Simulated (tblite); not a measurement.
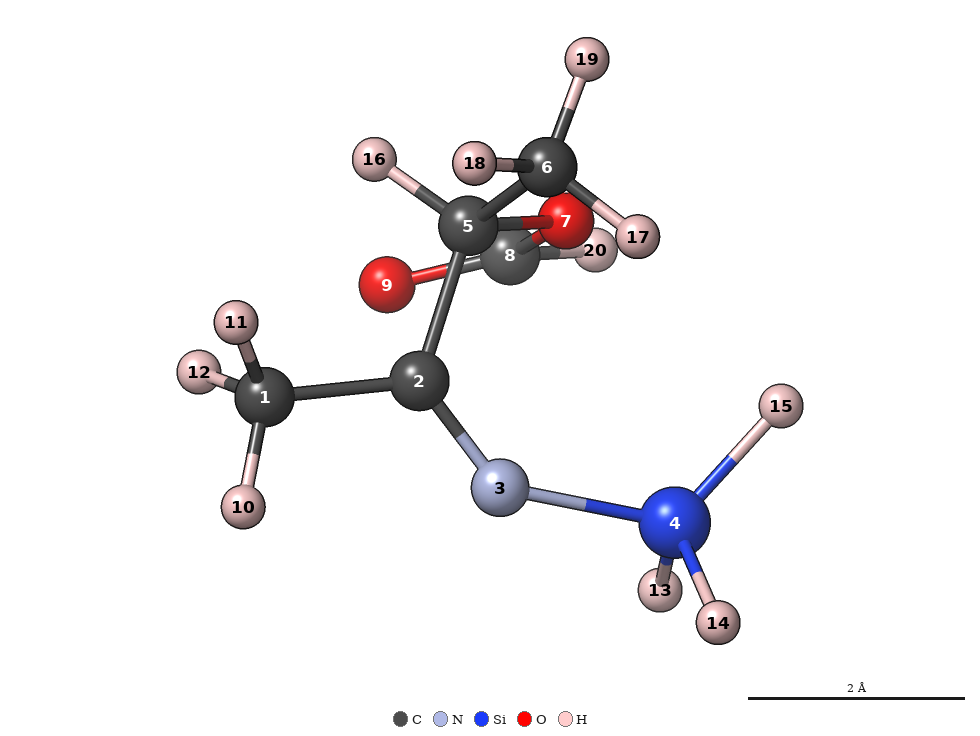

Atoms carry their numbers in the input. The geometry was computed by an optimisation with GFN2-xTB. A GFN2-xTB frequency run at this geometry shows a minimum.

Estimate the angles C2–C1–H10, C2–C1–H11, C2–C1–H12, C2–C5–C6, C2–C5–H16, N3–C2–C5, N3–Si4–H14, C5–C6–H17, C5–C6–H19, C6–C5–O7, C6–C5–H16, O9–C8–H20.

```json
{"angle": "C2–C1–H10", "degrees": "110.0"}
{"angle": "C2–C1–H11", "degrees": "110.8"}
{"angle": "C2–C1–H12", "degrees": "108.4"}
{"angle": "C2–C5–C6", "degrees": "110.7"}
{"angle": "C2–C5–H16", "degrees": "109.2"}
{"angle": "N3–C2–C5", "degrees": "123.8"}
{"angle": "N3–Si4–H14", "degrees": "101.0"}
{"angle": "C5–C6–H17", "degrees": "109.5"}
{"angle": "C5–C6–H19", "degrees": "110.0"}
{"angle": "C6–C5–O7", "degrees": "107.8"}
{"angle": "C6–C5–H16", "degrees": "111.1"}
{"angle": "O9–C8–H20", "degrees": "124.6"}
```

Time and hardware: the GFN2-xTB harmonic vibrations run behind this (20 atoms in its input) took 0.67 s on one thread of Arm Neoverse V2, with a peak memory of 0.18 GiB. The host was shared, so the time is rough.
